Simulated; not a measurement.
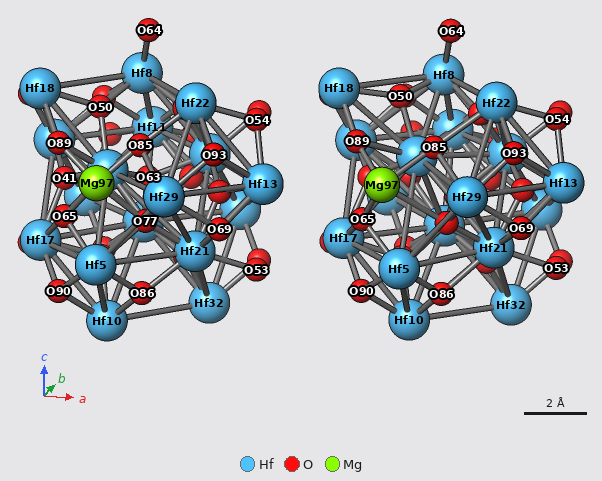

Two geometries of a defect cell of composition Hf$_{32}$O$_{64}$Mg, drawn at one scale. One is the start of a relaxation, the other its converged end. A ball-and-stick model of the atoms within 5.0 Å of the atom that moves most (axes of the cell of the calculation (origin shifted)), seen from a free direction.

Theory: DFT, PBEsol, PAW, plane waves. Set-up: plane-wave cutoff 420 eV; k-point mesh 1 × 1 × 1; mesh shifted by (0.25, 0.25, 0.25); no spin polarisation; atoms relaxed in a fixed cell; force threshold 0.03 eV/Å; at most 80 steps.

Which of the two is the end point?

The right one is the relaxed one. Over 13 geometry steps the energy falls by 8.437 eV per cell of the calculation. Largest force component: 18 eV/Å at the start, 0.025 eV/Å at the end. The atom that moves furthest is an O atom (0.68 Å along [2 −2 −3]). By element the largest moves are O 0.68 Å, Hf 0.64 Å, Mg 0.60 Å. The cell doesn't change. Among the contacts that change: Hf–Mg 1.896 → 2.908 Å, Hf–O 3.277 → 2.447 Å, Hf–O 2.123 → 2.897 Å, Hf–O 3.229 → 2.466 Å. New bonds form, among them: Mg–O (3.00 → 2.38 Å). Bonds break, among them: Hf–O (2.12 → 2.90 Å). Bond angles that change, for instance: O–Mg–O 140.8° → 176.9°, Hf–O–Hf 129.0° → 100.6°, Hf–O–Hf 125.3° → 100.1°.

Cost: the PBEsol relaxation behind this (97 atoms in its input) took 17 s (wall time) on one NVIDIA GB200 GPU, with 8 threads of Arm Neoverse V2. Command: `dft run in.yaml --threads 8 --pin off --max-ram 118750MiB --runs-dir r --events-out ev --progress --plain --backend cuda --devices 0, --max-vram 170GiB`. The host was shared, and the program was a development build.
